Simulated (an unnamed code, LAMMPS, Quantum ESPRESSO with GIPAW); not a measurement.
# 31P and 11B NMR of a model of borophosphate glass, part 2 of 3

LAMMPS, the unnamed code and Quantum ESPRESSO with GIPAW; PBE.

So far: Making the glass; Relaxation by DFT.

## 2. Relaxation by DFT (continued)

Level of this step: DFT, PBE, plane waves, PAW, scalar-relativistic, relaxation; PAW set soft_1 (unnamed code).

Relaxation path (22 of 25):

| step | energy less that of the first step (eV) | largest force component (eV/Å) | pressure (GPa) | volume (Å³) |
| --- | --- | --- | --- | --- |
| 1 | 0.0000 | 3.6268 | -2.84 | 633.00 |
| 2 | -1.8831 | 2.4727 | -1.08 | 616.16 |
| 3 | -2.9197 | 1.1373 | 0.78 | 603.56 |
| 4 | -3.2142 | 0.8153 | 0.67 | 603.07 |
| 6 | -3.6274 | 0.3714 | -0.10 | 602.82 |
| 7 | -3.7620 | 0.3409 | -0.30 | 602.53 |
| 8 | -3.8539 | 0.3866 | -0.33 | 602.11 |
| 9 | -3.9079 | 0.3018 | 0.29 | 600.15 |
| 10 | -3.9430 | 0.3122 | 0.03 | 601.33 |
| 11 | -3.9666 | 0.2099 | -0.02 | 601.56 |
| 12 | -3.9813 | 0.2276 | -0.04 | 601.90 |
| 14 | -4.0141 | 0.0874 | 0.05 | 601.30 |
| 15 | -4.0313 | 0.1100 | -0.03 | 600.64 |
| 16 | -4.0410 | 0.1673 | -0.04 | 602.12 |
| 17 | -4.0499 | 0.2664 | -0.03 | 606.60 |
| 18 | -4.0517 | 0.1612 | 0.02 | 608.12 |
| 19 | -4.0604 | 0.2796 | 0.03 | 608.56 |
| 20 | -4.0756 | 0.0852 | 0.06 | 608.38 |
| 22 | -4.0777 | 0.0542 | -0.01 | 609.39 |
| 23 | -4.0800 | 0.0760 | 0.04 | 607.51 |
| 24 | -4.0802 | 0.0371 | -0.01 | 609.10 |
| 25* | -4.0558 | 0.0374 | -0.10 | 609.10 |

Relaxation steps marked * repeat the geometry before them on a plane-wave basis chosen anew for their cell, so energy and pressure can jump there. Other such steps can lie between the rows shown. Relaxation steps 21, 23 were tried and not accepted.

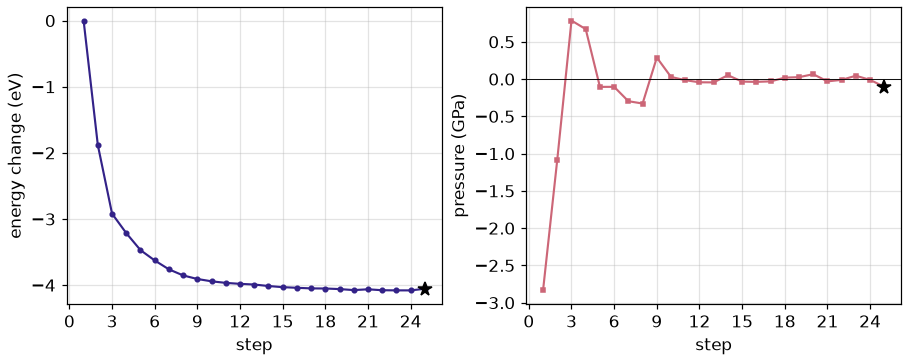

Energy and pressure along the relaxation. Stars mark steps on a basis chosen anew.

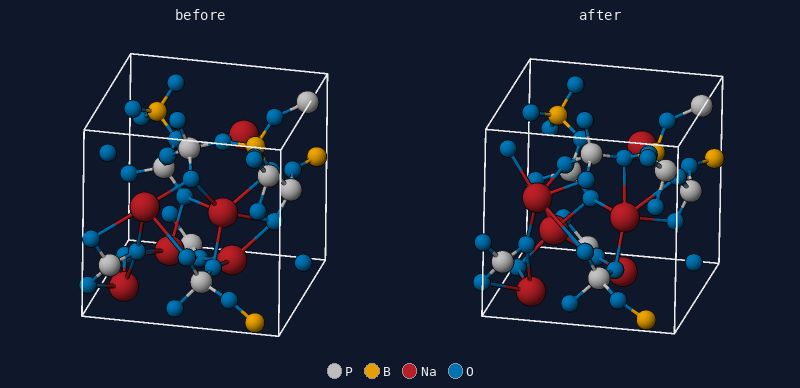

The structure before and after the relaxation, drawn at the same scale. Bonds to atoms that aren't drawn are left out.

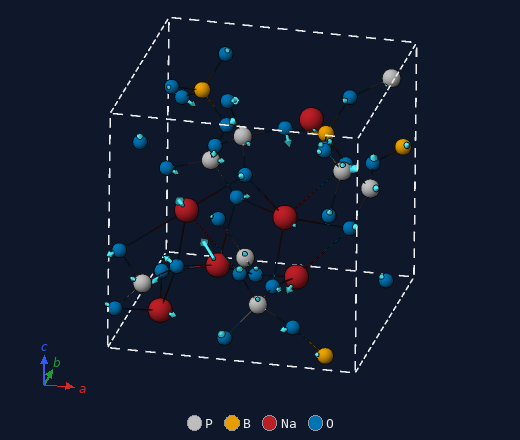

Displacements in the relaxation, scaled, measured against the changing cell; the longest in the cell stands for 1.69 Å. Bonds to atoms that aren't drawn are left out.

| cell as run | before | after | change |
| --- | --- | --- | --- |
| a (Å) | 8.586 | 8.407 | -2.1 % |
| b (Å) | 8.586 | 8.339 | -2.9 % |
| c (Å) | 8.586 | 8.699 | +1.3 % |
| α (°) | 90.00 | 92.31 | +2.6 % |
| β (°) | 90.00 | 88.50 | -1.7 % |
| γ (°) | 90.00 | 90.49 | +0.5 % |
| volume (Å³/atom) | 13.47 | 12.96 | -3.8 % |

The atoms that moved most (Å, as changes of fractional coordinates times the final cell):

| atom | dx | dy | dz | length |
| --- | --- | --- | --- | --- |
| Na16 | -0.921 | 1.366 | 0.374 | 1.690 |
| Na17 | -0.469 | 0.689 | 0.075 | 0.837 |
| O31 | 0.571 | -0.527 | 0.010 | 0.777 |
| O25 | 0.192 | -0.123 | -0.625 | 0.666 |
| Na15 | -0.244 | -0.020 | -0.488 | 0.546 |
| O41 | -0.451 | 0.123 | 0.242 | 0.526 |
| O38 | 0.256 | 0.433 | -0.126 | 0.519 |
| O45 | 0.116 | -0.291 | 0.412 | 0.518 |

## 3. Field gradients

Nuclei with spin above ½ feel the field gradient, which sets the width and offset of their lines. It is a ground-state property, so one SCF run gives it.

This step: DFT, PBE, plane waves, PAW, scalar-relativistic, field gradients; PAW set soft_1, on the relaxed atoms.

The input, input.yaml:

```yaml
crystal:
  lattice:
    - [8.40608484, -0.03449303, 0.11190758]
    - [-0.03449303, 8.33688154, -0.17138818]
    - [0.11190758, -0.17138818, 8.69656999]
  atoms:
    - { symbol: P, position: [0.302335, 0.62871521, 0.57170929] }
    - { symbol: P, position: [0.46331686, 0.39384351, 0.76358756] }
[... 39 atom lines left out ...]
    - { symbol: O, position: [0.12416793, 0.62776544, 0.50239777] }
    - { symbol: O, position: [0.4132235, 0.62394943, 0.43434042] }
    - { symbol: O, position: [0.70573624, -0.00462984, 0.15242342] }
    - { symbol: O, position: [0.87965659, 0.8043161, 0.58334191] }
    - { symbol: O, position: [0.11894144, 0.95564033, 0.65516584] }
    - { symbol: O, position: [0.41677443, 0.76716765, 0.06762977] }
  symmetry: { detect: false }
kpoints:
  mp_grid: { grid: [2, 2, 2] }
scf:
  occupations: { method: fixed }
hamiltonian:
  xc: pbe
  pseudopotentials: { kind: paw, frozen_core: stored, paw: { folder: soft_1 } }
output:
  forces: true
  stress: true
  efg: { quadrupole_moments_barn: { B: 0.04059, Na: 0.104, O: -0.02558 } }
  write_density: true
  write_potential: true
  elf: true
  volumetric_format: npy
```

Started as:

```console
dft run input.yaml --threads 4 --pin off --max-ram 14336MiB --backend cpu --events-out ev --progress --plain --runs-dir out
```

Numbers of over 12 decimals in the logs are rounded to 6 here.

The program printed:

```text
[... set-up, SCF cycles and energies left out ...]
--- PAW observables at the nuclei: V_zz in 10²¹ V/m², potentials from the cell's mean, atoms counted from 1 ---
  atom   1  P  V_zz =    -6.435244   η = 0.7323   by run symmetry: not_imposed
            electrostatic potential = -1485.587506 V   contact ρ = none
  atom   2  P  V_zz =    -8.311209   η = 0.9184   by run symmetry: not_imposed
            electrostatic potential = -1486.701178 V   contact ρ = none
  atom   3  P  V_zz =    -4.754636   η = 0.1431   by run symmetry: not_imposed
            electrostatic potential = -1486.309831 V   contact ρ = none
  atom   4  P  V_zz =    +7.153169   η = 0.8825   by run symmetry: not_imposed
            electrostatic potential = -1487.074807 V   contact ρ = none
  atom   5  P  V_zz =    -4.980612   η = 0.9584   by run symmetry: not_imposed
            electrostatic potential = -1486.085476 V   contact ρ = none
  atom   6  P  V_zz =    -4.982863   η = 0.9865   by run symmetry: not_imposed
            electrostatic potential = -1485.873587 V   contact ρ = none
  atom   7  P  V_zz =    -6.438892   η = 0.9681   by run symmetry: not_imposed
            electrostatic potential = -1485.885812 V   contact ρ = none
  atom   8  P  V_zz =    -4.184052   η = 0.2616   by run symmetry: not_imposed
            electrostatic potential = -1486.520684 V   contact ρ = none
  atom   9  B  V_zz =    -0.413011   η = 0.4126   by run symmetry: not_imposed   C_q = -0.4054 MHz
            electrostatic potential = -317.741722 V   contact ρ = none
  atom  10  B  V_zz =    -0.746018   η = 0.8724   by run symmetry: not_imposed   C_q = -0.7322 MHz
            electrostatic potential = -317.602373 V   contact ρ = none
  atom  11  B  V_zz =    -0.882992   η = 0.3281   by run symmetry: not_imposed   C_q = -0.8666 MHz
            electrostatic potential = -317.498434 V   contact ρ = none
  atom  12  B  V_zz =    +0.274055   η = 0.9584   by run symmetry: not_imposed   C_q = +0.2690 MHz
            electrostatic potential = -317.471859 V   contact ρ = none
  atom  13  Na V_zz =    +0.721562   η = 0.9241   by run symmetry: not_imposed   C_q = +1.8145 MHz
            electrostatic potential = -976.275772 V   contact ρ = none
  atom  14  Na V_zz =    -0.394693   η = 0.9567   by run symmetry: not_imposed   C_q = -0.9925 MHz
            electrostatic potential = -976.978536 V   contact ρ = none
  atom  15  Na V_zz =    +0.895879   η = 0.7813   by run symmetry: not_imposed   C_q = +2.2529 MHz
            electrostatic potential = -976.491860 V   contact ρ = none
  atom  16  Na V_zz =    -1.660069   η = 0.9174   by run symmetry: not_imposed   C_q = -4.1746 MHz
            electrostatic potential = -976.371393 V   contact ρ = none
  atom  17  Na V_zz =    +0.928129   η = 0.5120   by run symmetry: not_imposed   C_q = +2.3340 MHz
            electrostatic potential = -976.902278 V   contact ρ = none
  atom  18  Na V_zz =    -1.318400   η = 0.7880   by run symmetry: not_imposed   C_q = -3.3154 MHz
            electrostatic potential = -976.291172 V   contact ρ = none
  atom  19  O  V_zz =   +11.886337   η = 0.5735   by run symmetry: not_imposed   C_q = -7.3520 MHz
            electrostatic potential = -617.766719 V   contact ρ = none
  atom  20  O  V_zz =   +13.087402   η = 0.4726   by run symmetry: not_imposed   C_q = -8.0948 MHz
            electrostatic potential = -617.640097 V   contact ρ = none
  atom  21  O  V_zz =   +13.195139   η = 0.4866   by run symmetry: not_imposed   C_q = -8.1615 MHz
            electrostatic potential = -617.214143 V   contact ρ = none
  atom  22  O  V_zz =   +12.211665   η = 0.4590   by run symmetry: not_imposed   C_q = -7.5532 MHz
            electrostatic potential = -617.701410 V   contact ρ = none
  atom  23  O  V_zz =   +13.583313   η = 0.5950   by run symmetry: not_imposed   C_q = -8.4016 MHz
            electrostatic potential = -616.908925 V   contact ρ = none
  atom  24  O  V_zz =   +14.060102   η = 0.1332   by run symmetry: not_imposed   C_q = -8.6965 MHz
            electrostatic potential = -617.971336 V   contact ρ = none
  atom  25  O  V_zz =   +12.274532   η = 0.6020   by run symmetry: not_imposed   C_q = -7.5921 MHz
[...]
atom  26  O  V_zz =    +9.004921   η = 0.0731   by run symmetry: not_imposed   C_q = -5.5697 MHz
[...]
atom  27  O  V_zz =    +8.736049   η = 0.3695   by run symmetry: not_imposed   C_q = -5.4034 MHz
[...]
atom  28  O  V_zz =    +8.345535   η = 0.4025   by run symmetry: not_imposed   C_q = -5.1619 MHz
[...]
atom  29  O  V_zz =   +11.734604   η = 0.7351   by run symmetry: not_imposed   C_q = -7.2581 MHz
[...]
atom  30  O  V_zz =   +14.060417   η = 0.1296   by run symmetry: not_imposed   C_q = -8.6967 MHz
[...]
atom  31  O  V_zz =   +13.357864   η = 0.4062   by run symmetry: not_imposed   C_q = -8.2621 MHz
[...]
atom  32  O  V_zz =    +8.768338   η = 0.2608   by run symmetry: not_imposed   C_q = -5.4234 MHz
[...]
atom  33  O  V_zz =   +13.835301   η = 0.1834   by run symmetry: not_imposed   C_q = -8.5574 MHz
[...]
atom  34  O  V_zz =   +14.005660   η = 0.4898   by run symmetry: not_imposed   C_q = -8.6628 MHz
[...]
atom  35  O  V_zz =   +14.264184   η = 0.3179   by run symmetry: not_imposed   C_q = -8.8227 MHz
[...]
atom  36  O  V_zz =    +9.199527   η = 0.2012   by run symmetry: not_imposed   C_q = -5.6901 MHz
[...]
atom  37  O  V_zz =   +13.313458   η = 0.3228   by run symmetry: not_imposed   C_q = -8.2347 MHz
[...]
atom  38  O  V_zz =    +8.805702   η = 0.2713   by run symmetry: not_imposed   C_q = -5.4465 MHz
[...]
atom  39  O  V_zz =    +9.151003   η = 0.1528   by run symmetry: not_imposed   C_q = -5.6601 MHz
[...]
atom  40  O  V_zz =   +13.520305   η = 0.2757   by run symmetry: not_imposed   C_q = -8.3626 MHz
            electrostatic potential = -617.906703 V   contact ρ = none
  atom  41  O  V_zz =    +8.303664   η = 0.2238   by run symmetry: not_imposed   C_q = -5.1360 MHz
            electrostatic potential = -618.810209 V   contact ρ = none
  atom  42  O  V_zz =   +15.911757   η = 0.1581   by run symmetry: not_imposed   C_q = -9.8418 MHz
            electrostatic potential = -616.383022 V   contact ρ = none
  atom  43  O  V_zz =    +8.680203   η = 0.1692   by run symmetry: not_imposed   C_q = -5.3689 MHz
            electrostatic potential = -618.430191 V   contact ρ = none
  atom  44  O  V_zz =   +13.477556   η = 0.2661   by run symmetry: not_imposed   C_q = -8.3362 MHz
            electrostatic potential = -618.301946 V   contact ρ = none
  atom  45  O  V_zz =   +12.871087   η = 0.6888   by run symmetry: not_imposed   C_q = -7.9610 MHz
            electrostatic potential = -617.494937 V   contact ρ = none
  atom  46  O  V_zz =   +12.321332   η = 0.4331   by run symmetry: not_imposed   C_q = -7.6210 MHz
            electrostatic potential = -618.553936 V   contact ρ = none
  atom  47  O  V_zz =    +8.715958   η = 0.1984   by run symmetry: not_imposed   C_q = -5.3910 MHz
            electrostatic potential = -618.743143 V   contact ρ = none
--- Band table (eV; the first three rows and the last of 8) ---
[...]
```

The job ended after 37 s (4 threads of Arm Neoverse V1, shared host; peak memory 2.5 GiB).

The largest coupling is 9.8 MHz, on O42 (bridging P-O-P).

## 4. The SCF step for GIPAW

The magnetic response is built on the occupied wave functions of its own program, converged tightly since errors pass straight into the currents. One k-point at (¼, ¼, ¼) stands for the zone, which converges faster than Γ at the same cost.

A patched development version of Quantum ESPRESSO. The PAW files were made with ld1.x from the pslibrary 1.0.0 recipes, with GIPAW reconstruction switched on.

The input, scf.in:

```
&control
  calculation = 'scf'
  prefix = 'x'
  outdir = './tmp/'
  pseudo_dir = './'
/
&system
  ibrav = 0
  nat = 47
  ntyp = 4
  ecutwfc = 70
  ecutrho = 420
  nbnd = 140
  nosym = .true.
/
&electrons
  conv_thr = 1.0d-09
  mixing_beta = 0.7
  electron_maxstep = 100
/
ATOMIC_SPECIES
  P 30.974 P.pbe-n-kjpaw_psl.1.0.0-gipaw.UPF
  B 10.810 B.pbe-n-kjpaw_psl.1.0.0-gipaw.UPF
  Na 22.990 Na.pbe-spn-kjpaw_psl.1.0.0-gipaw.UPF
  O 15.999 O.pbe-n-kjpaw_psl.1.0.0-gipaw.UPF
CELL_PARAMETERS angstrom
  8.40608484 -0.03449303 0.11190758
  -0.03449303 8.33688154 -0.17138818
  0.11190758 -0.17138818 8.69656999
ATOMIC_POSITIONS crystal
  P 0.30233500 0.62871521 0.57170929
  P 0.46331686 0.39384351 0.76358756
  P 0.96509971 0.67897734 0.96070827
  P 0.57656354 0.11938115 0.21174188
  P 0.08649141 0.06923200 0.27280314
  P 0.33529293 0.92319793 0.05401664
  P 0.92793709 0.63312652 0.51912362
  P 0.89806502 0.17815392 0.79683865
  B 0.85300439 -0.00582895 0.06286513
  B 0.97470074 0.95747801 0.57492930
  B 0.18059743 0.85699003 0.76920858
  B 0.77409099 0.48409172 0.76738630
  Na 0.59130725 0.99013238 0.59467233
  Na 0.18054680 0.31980506 0.03003696
  Na 0.60097092 0.55252014 0.08627739
  Na 0.21910896 0.64631876 0.23791240
  Na 0.22968453 0.19967376 0.58037604
  Na 0.63642381 0.41946094 0.43147870
  O 0.86804006 0.09296953 0.63106438
  O 0.80511205 0.60341274 0.89398603
  O 0.43567267 0.08278848 0.07797129
  O -0.02776854 0.10257386 0.14024567
  O 0.31028962 0.46983141 0.66435774
  O 0.90954182 0.82623894 0.06212220
  O 0.60792132 0.50843684 0.71218744
  O 0.47568260 0.22916672 0.68751126
  O 0.06471587 0.23790135 0.81318688
  O 0.86135647 0.58700356 0.36717260
  O 0.32446011 0.77221914 0.68780653
  O 0.00272204 -0.02177784 0.40300195
  O 0.88833763 0.50365083 0.63887778
  O 0.51177848 0.07061074 0.36555521
  O 0.24732060 0.95338279 0.90301903
  O 0.20545878 0.93001254 0.19735195
  O 0.06824880 0.73374831 0.81975141
  O 0.05313122 0.56325400 0.05376898
  O 0.77626796 0.31896026 0.81840226
  O 0.41927324 0.41813817 0.93017417
  O 0.62006637 0.29372277 0.19546815
  O 0.83341376 0.04698859 0.90619192
  O 0.17430556 0.21986174 0.31744889
  O 0.12416793 0.62776544 0.50239777
  O 0.41322350 0.62394943 0.43434042
  O 0.70573624 -0.00462984 0.15242342
  O 0.87965659 0.80431610 0.58334191
  O 0.11894144 0.95564033 0.65516584
  O 0.41677443 0.76716765 0.06762977
K_POINTS crystal
  1
  0.25 0.25 0.25 1
```

Started as:

```console
mpirun -np 4 pw.x -in scf.in > scf.out
```

The program printed:

```text
bravais-lattice index     =            0
     lattice parameter (alat)  =      15.8867  a.u.
     unit-cell volume          =    4110.4100 (a.u.)^3
     number of atoms/cell      =           47
     number of atomic types    =            4
     number of electrons       =       280.00
     number of Kohn-Sham states=          140
     kinetic-energy cutoff     =      70.0000  Ry
     charge density cutoff     =     420.0000  Ry
     scf convergence threshold =      1.0E-09
     mixing beta               =       0.7000
     number of iterations used =            8  plain     mixing
     Exchange-correlation= SLA-PW-PBX-PBC
                           (   1   4   3   4   0   0   0)
[...]
P                 5.00    30.97400     P ( 1.00)
     B                 3.00    10.81000     B ( 1.00)
     Na                9.00    22.99000     Na( 1.00)
     O                 6.00    15.99900     O ( 1.00)

     No symmetry found
[...]
number of k points=     1
[...]
Dense  grid:   597535 G-vectors     FFT dimensions: ( 108, 108, 108)

     Smooth grid:   325203 G-vectors     FFT dimensions: (  90,  90,  90)

     Check: negative core charge=   -0.000001

     Initial potential from superposition of free atoms

     starting charge     279.9598, renormalised to     280.0000
     Starting wfcs are  194 randomized atomic wfcs

     Self-consistent Calculation

     iteration #  1     ecut=    70.00 Ry     beta= 0.70
     Davidson diagonalization with overlap
     ethr =  1.00E-02,  avg # of iterations =  2.0

     total energy              =   -2348.57881024 Ry
     estimated scf accuracy    <      13.01332835 Ry

     iteration #  2     ecut=    70.00 Ry     beta= 0.70
     Davidson diagonalization with overlap
     ethr =  4.65E-03,  avg # of iterations =  7.0

     total energy              =   -2355.13942366 Ry
     estimated scf accuracy    <       6.85548433 Ry

     iteration #  3     ecut=    70.00 Ry     beta= 0.70
     Davidson diagonalization with overlap
     ethr =  2.45E-03,  avg # of iterations =  4.0

     total energy              =   -2356.69206369 Ry
     estimated scf accuracy    <       1.53336105 Ry

     iteration #  4     ecut=    70.00 Ry     beta= 0.70
     Davidson diagonalization with overlap
     ethr =  5.48E-04,  avg # of iterations =  6.0

     total energy              =   -2356.88096021 Ry
     estimated scf accuracy    <       0.48868421 Ry

     iteration #  5     ecut=    70.00 Ry     beta= 0.70
     Davidson diagonalization with overlap
     ethr =  1.75E-04,  avg # of iterations =  6.0

     total energy              =   -2357.20092829 Ry
     estimated scf accuracy    <       0.02779815 Ry

     iteration #  6     ecut=    70.00 Ry     beta= 0.70
     Davidson diagonalization with overlap
     ethr =  9.93E-06,  avg # of iterations = 11.0

     total energy              =   -2357.24748488 Ry
     estimated scf accuracy    <       0.08082363 Ry

[...]
total energy              =   -2357.25897575 Ry
[...]
iteration # 22     ecut=    70.00 Ry     beta= 0.70
     Davidson diagonalization with overlap
     ethr =  8.88E-13,  avg # of iterations = 16.0

     total energy              =   -2357.25897577 Ry
     estimated scf accuracy    <       0.00000002 Ry

     iteration # 23     ecut=    70.00 Ry     beta= 0.70
     Davidson diagonalization with overlap
     ethr =  8.88E-13,  avg # of iterations =  7.0

     total energy              =   -2357.25897577 Ry
     estimated scf accuracy    <          2.9E-09 Ry

     iteration # 24     ecut=    70.00 Ry     beta= 0.70
     Davidson diagonalization with overlap
     ethr =  8.88E-13,  avg # of iterations =  3.0

     End of self-consistent calculation
     [one-electron energies left out]

!    total energy              =   -2357.25897577 Ry
     total all-electron energy =    -11989.794209 Ry
     estimated scf accuracy    <          3.4E-10 Ry

     The total energy is the sum of the following terms:
     one-electron contribution =   -1079.89357461 Ry
     hartree contribution      =     684.70287807 Ry
     xc contribution           =    -356.07917311 Ry
     ewald contribution        =    -880.64435898 Ry
     one-center paw contrib.   =    -725.34474714 Ry

     convergence has been achieved in  24 iterations
[...]
JOB DONE.
```

[end of part 2 of 3]

[Banner, clock, file and message-heading lines were taken out of the pw.x and gipaw.x logs.]

[Logs are printed without paths, hosts, clocks, repeated set-up lines and the standing remarks that a program may print on its own settings, such as how far it seeks lower states.]

[Hosts, paths, dates, database ids (printed as entryN), source tags and the programs' standing remarks are cut or masked in the printed files.]

[Where a shifted k mesh is named, it is that of the shielding runs; field gradients and relaxations by the unnamed code can have run on the unshifted mesh.]

[This study's Quantum ESPRESSO runs used a patched development version (8.0dev).]
